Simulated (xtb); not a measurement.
**Geometry relaxation, with input and output: CuH₁₂O₆ (charge +2) (part 5 of 5)**

Continued. System: CuH₁₂O₆, charge +2, multiplicity 2. Method: GFN1-xTB (xtb 6.7.1). 

Geometry of the input (Å):
```
Cu -0.0985  0.0094  0.0297
O  -0.0355  -0.2288  2.3008
H  -0.5971  0.4495  2.7407
H  0.8688  -0.1866  2.6343
O  -0.2694  -0.0609  -2.0930
H  0.2971  -0.7362  -2.5057
H  -0.1035  0.7347  -2.5131
O  2.0160  0.1640  0.1859
H  2.5021  0.7157  -0.4186
H  2.2259  -0.7121  -0.0700
O  -1.9713  0.1472  -0.0512
H  -2.4731  -0.4140  0.5347
H  -2.2513  0.0131  -0.8718
O  0.0643  2.2496  -0.2833
H  0.6122  2.8177  0.4190
H  -0.8578  2.6146  -0.3708
O  0.1846  -2.1498  0.0160
H  -0.3611  -2.7040  -0.5928
H  0.1698  -2.4133  0.8945
```

Trajectory as extended XYZ, continued
```
19
Properties=species:S:1:pos:R:3 step=24 energy=-1040.90296
Cu   -0.0039    0.0157   -0.0055
O     0.0428    0.0574    2.2267
H    -0.6442    0.3231    2.8462
H     0.8501   -0.0095    2.7455
O    -0.0949    0.0793   -2.2376
H     0.0687   -0.6187   -2.8806
H    -0.1061    0.8998   -2.7402
O     2.0931   -0.0384   -0.0149
H     2.7336    0.6404   -0.2455
H     2.5832   -0.8644    0.0352
O    -2.1033   -0.0255   -0.0868
H    -2.7526   -0.2331    0.5920
H    -2.5818   -0.0228   -0.9217
O    -0.0675    2.2414   -0.0613
H     0.5999    2.8755    0.2165
H    -0.8770    2.7482   -0.1820
O     0.1062   -2.2057    0.1710
H    -0.0434   -2.8908   -0.4899
H     0.1191   -2.6621    1.0184
19
Properties=species:S:1:pos:R:3 step=27 energy=-1040.90401
Cu   -0.0044    0.0157   -0.0010
O     0.0460    0.0368    2.2283
H    -0.6462    0.2505    2.8615
H     0.8641    0.0145    2.7338
O    -0.1093    0.0783   -2.2338
H    -0.0077   -0.6203   -2.8878
H    -0.0722    0.9046   -2.7247
O     2.0938   -0.0348   -0.0056
H     2.7435    0.6406   -0.2239
H     2.5781   -0.8647    0.0503
O    -2.1012   -0.0149   -0.0878
H    -2.7663   -0.1922    0.5841
H    -2.5639   -0.0174   -0.9313
O    -0.0731    2.2414   -0.0773
H     0.6049    2.8865    0.1436
H    -0.8923    2.7404   -0.1522
O     0.1228   -2.2069    0.1726
H     0.0306   -2.8984   -0.4890
H     0.0750   -2.6501    1.0256
19
Properties=species:S:1:pos:R:3 step=30 energy=-1040.90415
Cu   -0.0045    0.0166   -0.0011
O     0.0439    0.0334    2.2291
H    -0.6482    0.2489    2.8605
H     0.8611    0.0132    2.7368
O    -0.1078    0.0789   -2.2334
H    -0.0037   -0.6191   -2.8869
H    -0.0728    0.9045   -2.7257
O     2.0944   -0.0348   -0.0043
H     2.7436    0.6376   -0.2301
H     2.5770   -0.8651    0.0519
O    -2.1018   -0.0129   -0.0860
H    -2.7651   -0.1958    0.5858
H    -2.5662   -0.0122   -0.9286
O    -0.0741    2.2414   -0.0786
H     0.6051    2.8866    0.1392
H    -0.8925    2.7414   -0.1535
O     0.1211   -2.2049    0.1740
H     0.0312   -2.8960   -0.4886
H     0.0815   -2.6519    1.0249
```

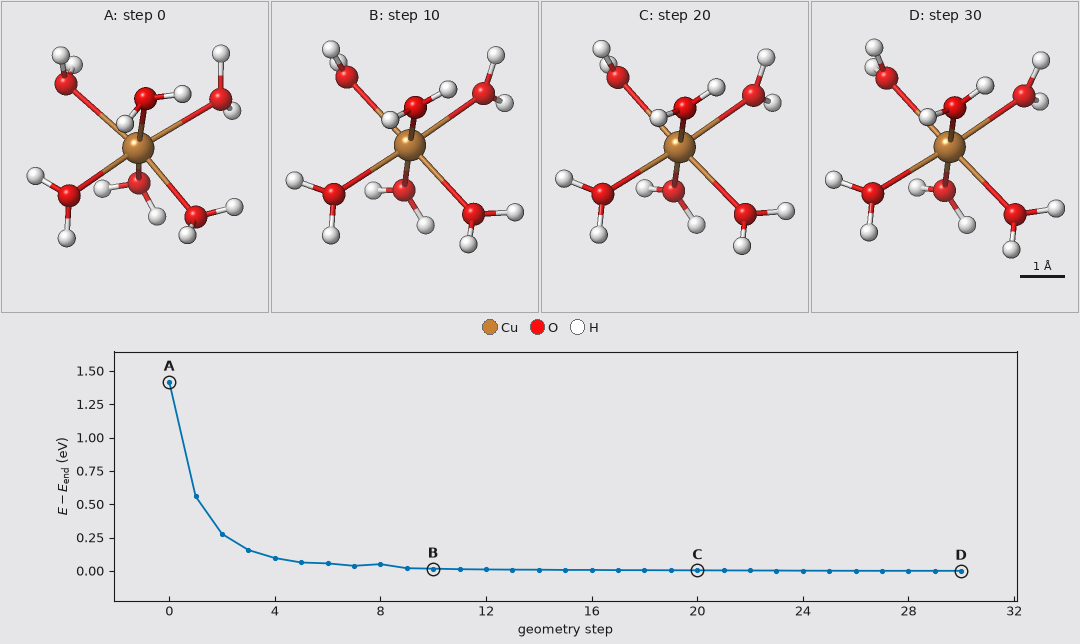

*Frames of the relaxation (ball-and-stick view, seen at a tilt) above the curves, on which the letters mark them (steps are counted from 0).*

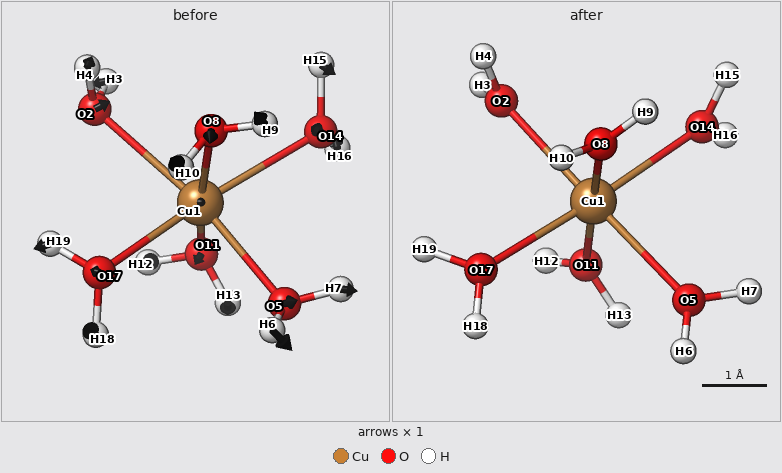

*Before (left) and after (right) the relaxation, at one scale (ball-and-stick view, seen at a tilt). The black arrows give the displacements, at true length.*

The atom that moves furthest after the best rigid fit is H6 (0.50 Å). By element the largest moves are H 0.50 Å, O 0.29 Å, Cu 0.10 Å. Distances before and after: Cu1–O11 1.880 → 2.099 Å, Cu1–O5 2.131 → 2.236 Å, O14–H15 1.056 → 0.962 Å, O11–H13 0.877 → 0.962 Å. Among the angles that change: Cu1–O8–H10 97.7° → 121.5°, Cu1–O2–H3 110.9° → 130.0°, Cu1–O5–H6 113.5° → 130.8°. Over 30 geometry steps the energy falls by 1.418 eV. (Atoms are counted from 1 in the order of the input.)

Summary

| quantity | value |
| --- | --- |
| outcome | converged |
| electrons treated | 57 |
| total energy | −38.252522 hartree |
| dispersion energy | −0.006522 hartree |
| basis functions | 58 |
| wall time | 1.5 s |
| peak memory | 0.071 GiB |

Settings noted for this run: method = gfn1-xtb; task = optimise; x = {"opt_engine": "rf"}; opt_level = normal; partner = base. Also noted for this run: no spin polarisation: high-spin states lie too high.

Hardware: one thread of Intel Xeon at 2.5 GHz (Skylake/Cascade Lake). The host was shared with other jobs.
